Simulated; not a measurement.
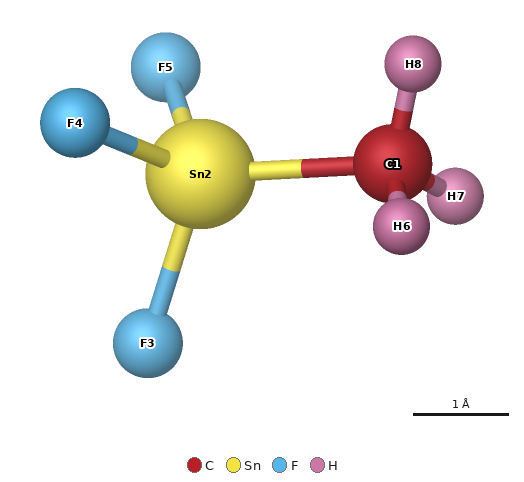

Figure 1. The structure as given in the input (ball-and-stick view, seen at a tilt; atoms are numbered from 1 in the order of the input). Sticks mark near contacts. Bond lengths as drawn: C–H 1.11 Å, C–Sn 2.14 Å and F–Sn 1.94 Å.

## Run report: CH$_{3}$F$_{3}$Sn (charge +1), single-point calculation

The run: single-point calculation of CH$_{3}$F$_{3}$Sn, charge +1, multiplicity 2. Method and program: UKS PBE-D4/def2-SVP.

Figures and captions count atoms from 1; the log counts them from 0 in places.

## Input
```yaml
crystal:
  periodic: [false, false, false]
  atoms:
    - { symbol: C, position_ang: [-1.056107, -0.075834, 0.617729] }
    - { symbol: Sn, position_ang: [0.787891, 0.042991, -0.461552] }
    - { symbol: F, position_ang: [2.129293, -1.238054, 0.122103] }
    - { symbol: F, position_ang: [0.609152, -0.272068, -2.372009] }
    - { symbol: F, position_ang: [1.671277, 1.770328, -0.331182] }
    - { symbol: H, position_ang: [-1.47708, -1.085824, 0.463093] }
    - { symbol: H, position_ang: [-0.837376, 0.101377, 1.686359] }
    - { symbol: H, position_ang: [-1.73485, 0.700084, 0.219661] }
magnetization:
  spin_polarized: true
  initial_magnetization: 1
total_charge: 1
basis:
  gaussian: { orbitals: def2-SVP }
hamiltonian:
  xc: pbe
  dispersion: d4
output:
  forces: true
```

Run on 1 thread of Arm Neoverse V2, 24 GiB of memory available, shared host.

Launched with:
```bash
dft run input.yaml --threads 1 --pin off --max-ram 2560MiB --backend cpu --events-out ev --progress --plain --runs-dir out
```

## Log
```
Engine: dft, aarch64-unknown-linux-gnu
Functional definition: PBE
  parameter kappa = 0.804
  parameter beta = 0.06672455060314922
  exchange = pbe_x(kappa = kappa, mu = beta*pi^2/3)
  correlation = pbe_c(beta = beta)
1067 factors; their error is unknown
mean field evaluation 1: about -15022.2640 eV, gradient 7.4e1 eV
mean field evaluation 2: about -14872.6005 eV, gradient 2.1e2 eV
mean field evaluation 4: about -15034.5133 eV, gradient 3.8e1 eV
mean field evaluation 8: about -15042.0316 eV, gradient 3.6e0 eV
mean field evaluation 16: about -15042.0519 eV, gradient 2.6e-2 eV
mean field evaluation 32: about -15039.6985 eV, gradient 1.8e1 eV
mean field evaluation 64: about -15041.9917 eV, gradient 3.0e0 eV
mean field -15042.05189739 eV, -552.7852113600 hartree, gradient 2.2e-6 eV, S^2 0.753647; 8 other end points of the search recorded, 0 dependent functions left out
the calculation of the forces begins
reference -15042.05193645 eV, -552.7852127955 hartree; 29, 28 occupied and 68, 69 virtual orbitals, 1067 factors
Total energy: -15042.17705784 eV, -552.7898109219 hartree
Atom 0 at    -1.056107    -0.075834     0.617729 Å, force    -1.677470    -0.108557     0.982736 eV/Å
Atom 1 at     0.787891     0.042991    -0.461552 Å, force     1.144307     0.074220    -0.670443 eV/Å
Atom 2 at     2.129293    -1.238054     0.122103 Å, force    -0.127371    -0.111581     0.178144 eV/Å
Atom 3 at     0.609152    -0.272068    -2.372009 Å, force    -0.242174    -0.038447    -0.010344 eV/Å
Atom 4 at     1.671277     1.770328    -0.331182 Å, force    -0.161878     0.115655     0.143514 eV/Å
Atom 5 at    -1.477080    -1.085824     0.463093 Å, force     0.311261    -0.316551    -0.319778 eV/Å
Atom 6 at    -0.837376     0.101377     1.686359 Å, force     0.530206     0.090006     0.099378 eV/Å
Atom 7 at    -1.734850     0.700084     0.219661 Å, force     0.223118     0.295255    -0.403207 eV/Å
Dipole moment:    -1.108640    -0.071276     0.648611 e Å
```

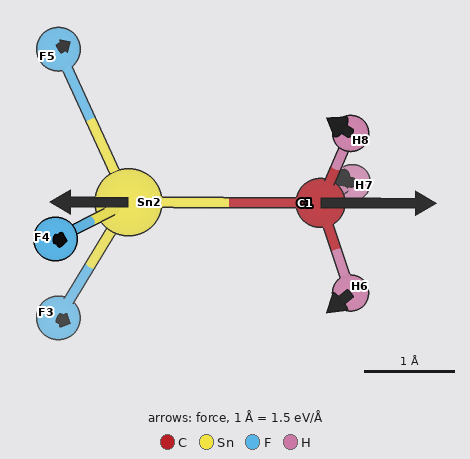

Figure 2. Forces on the atoms as black arrows (ball-and-stick view, seen at a tilt; atoms are numbered from 1 in the order of the input). The largest act on C1 (1.95 eV/Å); Sn2 (1.33 eV/Å). The geometry is not a stationary point of this energy.

## Key numbers

- outcome: converged
- total energy: −15042.1771 eV
- mean-field energy: −15042.0519 eV
- ⟨S²⟩: 0.754
- largest force (length of the vector): 1.947 eV/Å
- wall time: 11 s
- peak memory: 0.17 GiB
